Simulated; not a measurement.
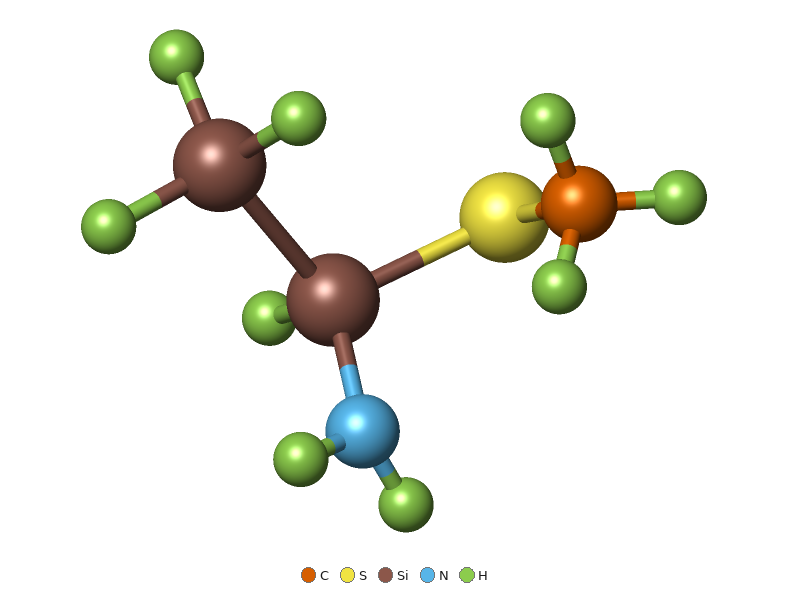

Figure made from data computed with an electronic-structure code.

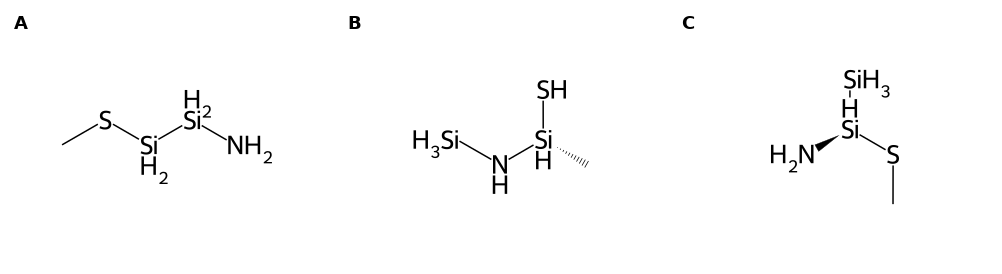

### Which structural formula matches the 3D model?

C, `CS[Si@@H](N)[SiH3]`.

Run times: 3 timed runs behind this needed 25 to 92 s of wall time each, on 2 threads of AMD EPYC 7R13, plus one NVIDIA H100 GPU for one of the runs. Shared hosts and GPUs; development build.
